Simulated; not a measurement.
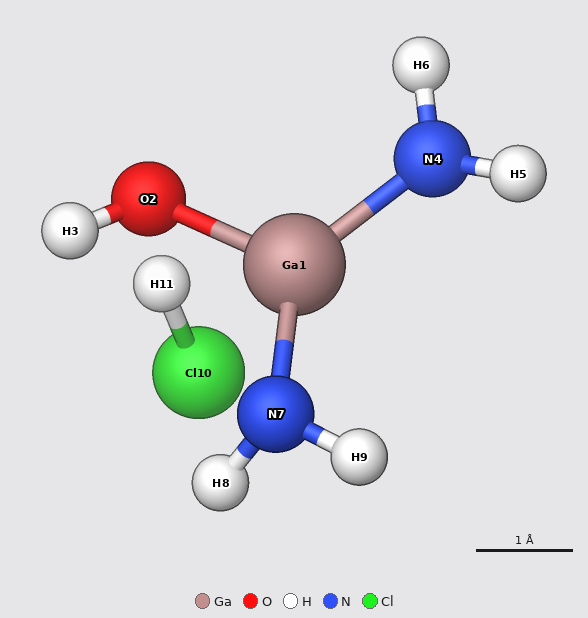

The starting structure (ball-and-stick view, seen at a tilt; atoms are numbered from 1 in the order of the input). Sticks mark near contacts.

Molecular dynamics, with input and output: GaN2H6ClO (part 1 of 5)

System: GaN2H6ClO.
Method: RKS revPBE/def2-SVP.

It belongs to a series of runs on one base structure; here: dynamics from the highest image of the converged band. Figures and captions count atoms from 1; the log counts them from 0 in places.

**Input file**
```yaml
crystal:
  periodic: [false, false, false]
  atoms:
    - { symbol: Ga, position_ang: [0.034855, -0.069924, -0.14505] }
    - { symbol: O, position_ang: [0.226333, 0.070132, 1.705762] }
    - { symbol: H, position_ang: [-0.525006, -0.338387, 2.176679] }
    - { symbol: "N", position_ang: [1.636791, -0.066571, -1.010299] }
    - { symbol: H, position_ang: [1.742068, -0.230445, -2.012187] }
    - { symbol: H, position_ang: [2.506068, -0.237325, -0.501531] }
    - { symbol: "N", position_ang: [-1.669112, -0.338091, -0.803689] }
    - { symbol: H, position_ang: [-2.391519, 0.237646, -0.356079] }
    - { symbol: H, position_ang: [-1.775043, -0.241347, -1.819491] }
    - { symbol: Cl, position_ang: [-0.44298, 2.942412, 1.489722] }
    - { symbol: H, position_ang: [-0.078254, 1.665199, 1.793065] }
basis:
  gaussian: { orbitals: def2-SVP }
hamiltonian:
  xc: revpbe
md:
  timestep: 0.5
  n_steps: 200
  ensemble: nve
  temperature: 300.0
  initial_velocities: maxwell_boltzmann
  seed: 5129
```

Machine: 4 threads of Intel Xeon @ 2.90GHz (Ice Lake), 32 GiB of memory available, shared host.

Command:
```bash
dft run input.yaml --threads 4 --pin off --max-ram 5120MiB --backend cpu --events-out ev --progress --plain --runs-dir out
```

**Output**
```
Engine: dft, x86_64-unknown-linux-gnu
Functional definition: revPBE
  parameter kappa = 1.245
  parameter beta = 0.06672455060314922
  exchange = pbe_x(kappa = kappa, mu = beta*pi^2/3)
  correlation = pbe_c(beta = beta)
1385 factors; their error is unknown
mean field evaluation 1: about -69984.9357 eV, gradient 1.0e2 eV
mean field evaluation 2: about -69913.2060 eV, gradient 2.0e2 eV
mean field evaluation 4: about -70004.4149 eV, gradient 2.2e1 eV
mean field evaluation 8: about -70005.4135 eV, gradient 2.3e-1 eV
mean field evaluation 16: about -70005.3460 eV, gradient 1.2e-3 eV
mean field -70005.34603739 eV, -2572.6490155462 hartree, gradient 3.9e-5 eV, S^2 0.000000; 0 other end points of the search recorded, 0 dependent functions left out
the calculation of the forces begins
reference -70005.34608942 eV, -2572.6490174582 hartree; 38, 38 occupied and 84, 84 virtual orbitals, 1385 factors
md step     0: t =     0.00 fs  T =   300.0 K  F+E_penalty+E_count = -70005.34603739 eV  E_kin = 0.349002 eV  conserved = -70004.99703539 eV  (29 SCF iters)
these checks for a lower state are left out or cut short: starts, cluster_reference, orbital_swaps, neighbouring_geometries, increment
1385 factors; their error is unknown
mean field -70005.34125837 eV, -2572.6488399206 hartree, gradient 2.2e-5 eV, S^2 0.000000; 0 other end points of the search recorded, 0 dependent functions left out
the calculation of the forces begins
reference -70005.34131037 eV, -2572.6488418314 hartree; 38, 38 occupied and 84, 84 virtual orbitals, 1385 factors
md step     1: t =     0.50 fs  T =   296.0 K  F+E_penalty+E_count = -70005.34125837 eV  E_kin = 0.344341 eV  conserved = -70004.99691700 eV  (30 SCF iters)
[... from here on the SCF iterations and repeated set-up lines of each step are left out, up to the last step ...]
md step     2: t =     1.00 fs  T =   285.9 K  F+E_penalty+E_count = -70005.32922783 eV  E_kin = 0.332603 eV  conserved = -70004.99662505 eV  (30 SCF iters)
md step     3: t =     1.50 fs  T =   273.5 K  F+E_penalty+E_count = -70005.31443089 eV  E_kin = 0.318142 eV  conserved = -70004.99628906 eV  (31 SCF iters)
md step     4: t =     2.00 fs  T =   263.0 K  F+E_penalty+E_count = -70005.30200764 eV  E_kin = 0.305927 eV  conserved = -70004.99608077 eV  (29 SCF iters)
md step     5: t =     2.50 fs  T =   257.1 K  F+E_penalty+E_count = -70005.29515247 eV  E_kin = 0.299042 eV  conserved = -70004.99611072 eV  (28 SCF iters)
md step     6: t =     3.00 fs  T =   255.4 K  F+E_penalty+E_count = -70005.29345266 eV  E_kin = 0.297100 eV  conserved = -70004.99635283 eV  (29 SCF iters)
md step     7: t =     3.50 fs  T =   255.0 K  F+E_penalty+E_count = -70005.29327369 eV  E_kin = 0.296611 eV  conserved = -70004.99666228 eV  (29 SCF iters)
md step     8: t =     4.00 fs  T =   251.9 K  F+E_penalty+E_count = -70005.28991639 eV  E_kin = 0.293042 eV  conserved = -70004.99687472 eV  (29 SCF iters)
md step     9: t =     4.50 fs  T =   243.4 K  F+E_penalty+E_count = -70005.28011039 eV  E_kin = 0.283211 eV  conserved = -70004.99689912 eV  (29 SCF iters)
md step    10: t =     5.00 fs  T =   229.3 K  F+E_penalty+E_count = -70005.26345090 eV  E_kin = 0.266707 eV  conserved = -70004.99674435 eV  (29 SCF iters)
md step    11: t =     5.50 fs  T =   211.3 K  F+E_penalty+E_count = -70005.24231628 eV  E_kin = 0.245827 eV  conserved = -70004.99648894 eV  (29 SCF iters)
md step    12: t =     6.00 fs  T =   192.9 K  F+E_penalty+E_count = -70005.22067847 eV  E_kin = 0.224444 eV  conserved = -70004.99623464 eV  (30 SCF iters)
md step    13: t =     6.50 fs  T =   177.5 K  F+E_penalty+E_count = -70005.20252530 eV  E_kin = 0.206459 eV  conserved = -70004.99606636 eV  (30 SCF iters)
md step    14: t =     7.00 fs  T =   167.2 K  F+E_penalty+E_count = -70005.19050326 eV  E_kin = 0.194470 eV  conserved = -70004.99603287 eV  (29 SCF iters)
md step    15: t =     7.50 fs  T =   162.5 K  F+E_penalty+E_count = -70005.18512595 eV  E_kin = 0.188987 eV  conserved = -70004.99613908 eV  (32 SCF iters)
md step    16: t =     8.00 fs  T =   161.9 K  F+E_penalty+E_count = -70005.18469129 eV  E_kin = 0.188345 eV  conserved = -70004.99634675 eV  (31 SCF iters)
md step    17: t =     8.50 fs  T =   162.7 K  F+E_penalty+E_count = -70005.18589656 eV  E_kin = 0.189313 eV  conserved = -70004.99658381 eV  (31 SCF iters)
md step    18: t =     9.00 fs  T =   161.8 K  F+E_penalty+E_count = -70005.18499807 eV  E_kin = 0.188236 eV  conserved = -70004.99676187 eV  (30 SCF iters)
md step    19: t =     9.50 fs  T =   156.8 K  F+E_penalty+E_count = -70005.17921564 eV  E_kin = 0.182412 eV  conserved = -70004.99680379 eV  (30 SCF iters)
md step    20: t =    10.00 fs  T =   147.2 K  F+E_penalty+E_count = -70005.16793117 eV  E_kin = 0.171254 eV  conserved = -70004.99667761 eV  (32 SCF iters)
md step    21: t =    10.50 fs  T =   134.7 K  F+E_penalty+E_count = -70005.15315402 eV  E_kin = 0.156730 eV  conserved = -70004.99642361 eV  (32 SCF iters)
md step    22: t =    11.00 fs  T =   122.7 K  F+E_penalty+E_count = -70005.13885644 eV  E_kin = 0.142703 eV  conserved = -70004.99615310 eV  (31 SCF iters)
md step    23: t =    11.50 fs  T =   114.5 K  F+E_penalty+E_count = -70005.12923651 eV  E_kin = 0.133234 eV  conserved = -70004.99600218 eV  (32 SCF iters)
md step    24: t =    12.00 fs  T =   112.3 K  F+E_penalty+E_count = -70005.12664161 eV  E_kin = 0.130588 eV  conserved = -70004.99605366 eV  (31 SCF iters)
md step    25: t =    12.50 fs  T =   115.2 K  F+E_penalty+E_count = -70005.13032331 eV  E_kin = 0.134044 eV  conserved = -70004.99627949 eV  (31 SCF iters)
md step    26: t =    13.00 fs  T =   120.6 K  F+E_penalty+E_count = -70005.13685816 eV  E_kin = 0.140302 eV  conserved = -70004.99655640 eV  (31 SCF iters)
md step    27: t =    13.50 fs  T =   124.9 K  F+E_penalty+E_count = -70005.14200474 eV  E_kin = 0.145261 eV  conserved = -70004.99674411 eV  (31 SCF iters)
md step    28: t =    14.00 fs  T =   125.6 K  F+E_penalty+E_count = -70005.14283845 eV  E_kin = 0.146074 eV  conserved = -70004.99676480 eV  (31 SCF iters)
md step    29: t =    14.50 fs  T =   122.4 K  F+E_penalty+E_count = -70005.13897680 eV  E_kin = 0.142348 eV  conserved = -70004.99662900 eV  (30 SCF iters)
md step    30: t =    15.00 fs  T =   117.0 K  F+E_penalty+E_count = -70005.13246355 eV  E_kin = 0.136053 eV  conserved = -70004.99641065 eV  (30 SCF iters)
md step    31: t =    15.50 fs  T =   112.1 K  F+E_penalty+E_count = -70005.12665507 eV  E_kin = 0.130453 eV  conserved = -70004.99620219 eV  (30 SCF iters)
md step    32: t =    16.00 fs  T =   110.6 K  F+E_penalty+E_count = -70005.12477843 eV  E_kin = 0.128699 eV  conserved = -70004.99607923 eV  (30 SCF iters)
md step    33: t =    16.50 fs  T =   114.0 K  F+E_penalty+E_count = -70005.12873703 eV  E_kin = 0.132658 eV  conserved = -70004.99607864 eV  (30 SCF iters)
md step    34: t =    17.00 fs  T =   122.3 K  F+E_penalty+E_count = -70005.13850863 eV  E_kin = 0.142314 eV  conserved = -70004.99619437 eV  (30 SCF iters)
md step    35: t =    17.50 fs  T =   134.0 K  F+E_penalty+E_count = -70005.15223331 eV  E_kin = 0.155851 eV  conserved = -70004.99638268 eV  (30 SCF iters)
md step    36: t =    18.00 fs  T =   146.4 K  F+E_penalty+E_count = -70005.16690243 eV  E_kin = 0.170323 eV  conserved = -70004.99657900 eV  (31 SCF iters)
md step    37: t =    18.50 fs  T =   157.0 K  F+E_penalty+E_count = -70005.17939625 eV  E_kin = 0.182679 eV  conserved = -70004.99671683 eV  (31 SCF iters)
md step    38: t =    19.00 fs  T =   164.0 K  F+E_penalty+E_count = -70005.18753794 eV  E_kin = 0.190787 eV  conserved = -70004.99675054 eV  (31 SCF iters)
md step    39: t =    19.50 fs  T =   166.9 K  F+E_penalty+E_count = -70005.19081630 eV  E_kin = 0.194146 eV  conserved = -70004.99667041 eV  (30 SCF iters)
md step    40: t =    20.00 fs  T =   166.8 K  F+E_penalty+E_count = -70005.19053171 eV  E_kin = 0.194023 eV  conserved = -70004.99650838 eV  (31 SCF iters)
md step    41: t =    20.50 fs  T =   165.9 K  F+E_penalty+E_count = -70005.18927587 eV  E_kin = 0.192944 eV  conserved = -70004.99633236 eV  (30 SCF iters)
md step    42: t =    21.00 fs  T =   166.4 K  F+E_penalty+E_count = -70005.18984884 eV  E_kin = 0.193623 eV  conserved = -70004.99622547 eV  (31 SCF iters)
md step    43: t =    21.50 fs  T =   170.0 K  F+E_penalty+E_count = -70005.19396338 eV  E_kin = 0.197716 eV  conserved = -70004.99624714 eV  (30 SCF iters)
md step    44: t =    22.00 fs  T =   176.2 K  F+E_penalty+E_count = -70005.20134163 eV  E_kin = 0.204949 eV  conserved = -70004.99639297 eV  (31 SCF iters)
md step    45: t =    22.50 fs  T =   183.3 K  F+E_penalty+E_count = -70005.20979154 eV  E_kin = 0.213203 eV  conserved = -70004.99658855 eV  (29 SCF iters)
md step    46: t =    23.00 fs  T =   188.8 K  F+E_penalty+E_count = -70005.21632828 eV  E_kin = 0.219594 eV  conserved = -70004.99673400 eV  (30 SCF iters)
md step    47: t =    23.50 fs  T =   190.8 K  F+E_penalty+E_count = -70005.21868522 eV  E_kin = 0.221921 eV  conserved = -70004.99676427 eV  (30 SCF iters)
md step    48: t =    24.00 fs  T =   188.8 K  F+E_penalty+E_count = -70005.21632102 eV  E_kin = 0.219642 eV  conserved = -70004.99667937 eV  (31 SCF iters)
md step    49: t =    24.50 fs  T =   183.9 K  F+E_penalty+E_count = -70005.21045531 eV  E_kin = 0.213924 eV  conserved = -70004.99653113 eV  (30 SCF iters)
md step    50: t =    25.00 fs  T =   177.9 K  F+E_penalty+E_count = -70005.20330333 eV  E_kin = 0.206916 eV  conserved = -70004.99638773 eV  (31 SCF iters)
md step    51: t =    25.50 fs  T =   172.5 K  F+E_penalty+E_count = -70005.19703414 eV  E_kin = 0.200733 eV  conserved = -70004.99630137 eV  (30 SCF iters)
md step    52: t =    26.00 fs  T =   169.1 K  F+E_penalty+E_count = -70005.19295515 eV  E_kin = 0.196664 eV  conserved = -70004.99629107 eV  (30 SCF iters)
md step    53: t =    26.50 fs  T =   167.5 K  F+E_penalty+E_count = -70005.19120198 eV  E_kin = 0.194859 eV  conserved = -70004.99634248 eV  (31 SCF iters)
md step    54: t =    27.00 fs  T =   167.2 K  F+E_penalty+E_count = -70005.19094665 eV  E_kin = 0.194524 eV  conserved = -70004.99642228 eV  (31 SCF iters)
md step    55: t =    27.50 fs  T =   167.1 K  F+E_penalty+E_count = -70005.19091412 eV  E_kin = 0.194418 eV  conserved = -70004.99649648 eV  (30 SCF iters)
md step    56: t =    28.00 fs  T =   166.2 K  F+E_penalty+E_count = -70005.18990321 eV  E_kin = 0.193354 eV  conserved = -70004.99654894 eV  (31 SCF iters)
md step    57: t =    28.50 fs  T =   163.7 K  F+E_penalty+E_count = -70005.18706845 eV  E_kin = 0.190490 eV  conserved = -70004.99657870 eV  (30 SCF iters)
md step    58: t =    29.00 fs  T =   159.4 K  F+E_penalty+E_count = -70005.18197628 eV  E_kin = 0.185393 eV  conserved = -70004.99658299 eV  (30 SCF iters)
md step    59: t =    29.50 fs  T =   153.1 K  F+E_penalty+E_count = -70005.17465824 eV  E_kin = 0.178110 eV  conserved = -70004.99654816 eV  (29 SCF iters)
md step    60: t =    30.00 fs  T =   145.6 K  F+E_penalty+E_count = -70005.16579225 eV  E_kin = 0.169328 eV  conserved = -70004.99646385 eV  (30 SCF iters)
md step    61: t =    30.50 fs  T =   137.9 K  F+E_penalty+E_count = -70005.15679464 eV  E_kin = 0.160442 eV  conserved = -70004.99635299 eV  (30 SCF iters)
md step    62: t =    31.00 fs  T =   131.6 K  F+E_penalty+E_count = -70005.14942523 eV  E_kin = 0.153151 eV  conserved = -70004.99627447 eV  (31 SCF iters)
md step    63: t =    31.50 fs  T =   127.8 K  F+E_penalty+E_count = -70005.14490362 eV  E_kin = 0.148623 eV  conserved = -70004.99628068 eV  (31 SCF iters)
md step    64: t =    32.00 fs  T =   126.2 K  F+E_penalty+E_count = -70005.14315187 eV  E_kin = 0.146783 eV  conserved = -70004.99636927 eV  (31 SCF iters)
md step    65: t =    32.50 fs  T =   125.8 K  F+E_penalty+E_count = -70005.14283292 eV  E_kin = 0.146350 eV  conserved = -70004.99648313 eV  (31 SCF iters)
md step    66: t =    33.00 fs  T =   125.2 K  F+E_penalty+E_count = -70005.14218308 eV  E_kin = 0.145624 eV  conserved = -70004.99655859 eV  (30 SCF iters)
md step    67: t =    33.50 fs  T =   123.3 K  F+E_penalty+E_count = -70005.13997248 eV  E_kin = 0.143405 eV  conserved = -70004.99656780 eV  (30 SCF iters)
md step    68: t =    34.00 fs  T =   119.9 K  F+E_penalty+E_count = -70005.13595574 eV  E_kin = 0.139431 eV  conserved = -70004.99652521 eV  (30 SCF iters)
md step    69: t =    34.50 fs  T =   115.4 K  F+E_penalty+E_count = -70005.13069774 eV  E_kin = 0.134234 eV  conserved = -70004.99646326 eV  (31 SCF iters)
md step    70: t =    35.00 fs  T =   110.6 K  F+E_penalty+E_count = -70005.12511240 eV  E_kin = 0.128707 eV  conserved = -70004.99640506 eV  (31 SCF iters)
md step    71: t =    35.50 fs  T =   106.4 K  F+E_penalty+E_count = -70005.12011363 eV  E_kin = 0.123759 eV  conserved = -70004.99635448 eV  (30 SCF iters)
md step    72: t =    36.00 fs  T =   103.3 K  F+E_penalty+E_count = -70005.11653210 eV  E_kin = 0.120225 eV  conserved = -70004.99630674 eV  (31 SCF iters)
md step    73: t =    36.50 fs  T =   102.2 K  F+E_penalty+E_count = -70005.11514761 eV  E_kin = 0.118879 eV  conserved = -70004.99626900 eV  (31 SCF iters)
md step    74: t =    37.00 fs  T =   103.4 K  F+E_penalty+E_count = -70005.11655098 eV  E_kin = 0.120282 eV  conserved = -70004.99626913 eV  (31 SCF iters)
md step    75: t =    37.50 fs  T =   106.9 K  F+E_penalty+E_count = -70005.12072133 eV  E_kin = 0.124383 eV  conserved = -70004.99633788 eV  (31 SCF iters)
md step    76: t =    38.00 fs  T =   111.9 K  F+E_penalty+E_count = -70005.12659458 eV  E_kin = 0.130122 eV  conserved = -70004.99647232 eV  (31 SCF iters)
md step    77: t =    38.50 fs  T =   116.5 K  F+E_penalty+E_count = -70005.13215399 eV  E_kin = 0.135540 eV  conserved = -70004.99661350 eV  (30 SCF iters)
md step    78: t =    39.00 fs  T =   119.2 K  F+E_penalty+E_count = -70005.13532964 eV  E_kin = 0.138655 eV  conserved = -70004.99667420 eV  (29 SCF iters)
md step    79: t =    39.50 fs  T =   119.2 K  F+E_penalty+E_count = -70005.13529162 eV  E_kin = 0.138690 eV  conserved = -70004.99660206 eV  (30 SCF iters)
md step    80: t =    40.00 fs  T =   117.6 K  F+E_penalty+E_count = -70005.13319882 eV  E_kin = 0.136769 eV  conserved = -70004.99642994 eV  (30 SCF iters)
md step    81: t =    40.50 fs  T =   116.4 K  F+E_penalty+E_count = -70005.13168677 eV  E_kin = 0.135425 eV  conserved = -70004.99626165 eV  (31 SCF iters)
md step    82: t =    41.00 fs  T =   117.9 K  F+E_penalty+E_count = -70005.13331649 eV  E_kin = 0.137118 eV  conserved = -70004.99619837 eV  (31 SCF iters)
md step    83: t =    41.50 fs  T =   122.7 K  F+E_penalty+E_count = -70005.13906021 eV  E_kin = 0.142792 eV  conserved = -70004.99626848 eV  (31 SCF iters)
md step    84: t =    42.00 fs  T =   130.2 K  F+E_penalty+E_count = -70005.14785007 eV  E_kin = 0.151429 eV  conserved = -70004.99642079 eV  (31 SCF iters)
md step    85: t =    42.50 fs  T =   138.2 K  F+E_penalty+E_count = -70005.15731277 eV  E_kin = 0.160737 eV  conserved = -70004.99657536 eV  (31 SCF iters)
md step    86: t =    43.00 fs  T =   144.7 K  F+E_penalty+E_count = -70005.16497709 eV  E_kin = 0.168302 eV  conserved = -70004.99667489 eV  (30 SCF iters)
md step    87: t =    43.50 fs  T =   148.3 K  F+E_penalty+E_count = -70005.16919187 eV  E_kin = 0.172493 eV  conserved = -70004.99669882 eV  (31 SCF iters)
md step    88: t =    44.00 fs  T =   148.6 K  F+E_penalty+E_count = -70005.16950275 eV  E_kin = 0.172853 eV  conserved = -70004.99664941 eV  (31 SCF iters)
md step    89: t =    44.50 fs  T =   146.2 K  F+E_penalty+E_count = -70005.16664872 eV  E_kin = 0.170108 eV  conserved = -70004.99654035 eV  (31 SCF iters)
md step    90: t =    45.00 fs  T =   142.6 K  F+E_penalty+E_count = -70005.16234390 eV  E_kin = 0.165946 eV  conserved = -70004.99639749 eV  (30 SCF iters)
md step    91: t =    45.50 fs  T =   139.7 K  F+E_penalty+E_count = -70005.15882622 eV  E_kin = 0.162557 eV  conserved = -70004.99626880 eV  (30 SCF iters)
md step    92: t =    46.00 fs  T =   139.1 K  F+E_penalty+E_count = -70005.15808153 eV  E_kin = 0.161865 eV  conserved = -70004.99621620 eV  (31 SCF iters)
md step    93: t =    46.50 fs  T =   141.5 K  F+E_penalty+E_count = -70005.16089264 eV  E_kin = 0.164609 eV  conserved = -70004.99628381 eV  (31 SCF iters)
md step    94: t =    47.00 fs  T =   145.9 K  F+E_penalty+E_count = -70005.16619529 eV  E_kin = 0.169734 eV  conserved = -70004.99646079 eV  (30 SCF iters)
md step    95: t =    47.50 fs  T =   150.1 K  F+E_penalty+E_count = -70005.17128224 eV  E_kin = 0.174611 eV  conserved = -70004.99667148 eV  (30 SCF iters)
md step    96: t =    48.00 fs  T =   151.4 K  F+E_penalty+E_count = -70005.17298116 eV  E_kin = 0.176173 eV  conserved = -70004.99680822 eV  (31 SCF iters)
md step    97: t =    48.50 fs  T =   148.3 K  F+E_penalty+E_count = -70005.16929569 eV  E_kin = 0.172505 eV  conserved = -70004.99679056 eV  (30 SCF iters)
md step    98: t =    49.00 fs  T =   141.0 K  F+E_penalty+E_count = -70005.16060990 eV  E_kin = 0.163994 eV  conserved = -70004.99661584 eV  (31 SCF iters)
md step    99: t =    49.50 fs  T =   131.8 K  F+E_penalty+E_count = -70005.14969424 eV  E_kin = 0.153324 eV  conserved = -70004.99637021 eV  (31 SCF iters)
md step   100: t =    50.00 fs  T =   124.0 K  F+E_penalty+E_count = -70005.14037821 eV  E_kin = 0.144196 eV  conserved = -70004.99618222 eV  (30 SCF iters)
md step   101: t =    50.50 fs  T =   119.9 K  F+E_penalty+E_count = -70005.13559170 eV  E_kin = 0.139447 eV  conserved = -70004.99614490 eV  (31 SCF iters)
md step   102: t =    51.00 fs  T =   120.1 K  F+E_penalty+E_count = -70005.13594242 eV  E_kin = 0.139681 eV  conserved = -70004.99626138 eV  (30 SCF iters)
md step   103: t =    51.50 fs  T =   123.1 K  F+E_penalty+E_count = -70005.13963842 eV  E_kin = 0.143182 eV  conserved = -70004.99645612 eV  (30 SCF iters)
md step   104: t =    52.00 fs  T =   126.3 K  F+E_penalty+E_count = -70005.14361214 eV  E_kin = 0.146979 eV  conserved = -70004.99663301 eV  (31 SCF iters)
md step   105: t =    52.50 fs  T =   127.5 K  F+E_penalty+E_count = -70005.14501251 eV  E_kin = 0.148289 eV  conserved = -70004.99672332 eV  (31 SCF iters)
md step   106: t =    53.00 fs  T =   125.2 K  F+E_penalty+E_count = -70005.14231276 eV  E_kin = 0.145611 eV  conserved = -70004.99670145 eV  (31 SCF iters)
md step   107: t =    53.50 fs  T =   119.6 K  F+E_penalty+E_count = -70005.13575634 eV  E_kin = 0.139177 eV  conserved = -70004.99657898 eV  (31 SCF iters)
md step   108: t =    54.00 fs  T =   112.4 K  F+E_penalty+E_count = -70005.12719087 eV  E_kin = 0.130792 eV  conserved = -70004.99639868 eV  (31 SCF iters)
md step   109: t =    54.50 fs  T =   105.9 K  F+E_penalty+E_count = -70005.11938649 eV  E_kin = 0.123159 eV  conserved = -70004.99622747 eV  (31 SCF iters)
```

Cost: the revPBE/def2-SVP dynamics run behind this (11 atoms in its input) took 3.3 min on 4 threads of Intel Xeon Platinum 8375C (Ice Lake). The machine was shared, so the time is rough. The program was a development build.
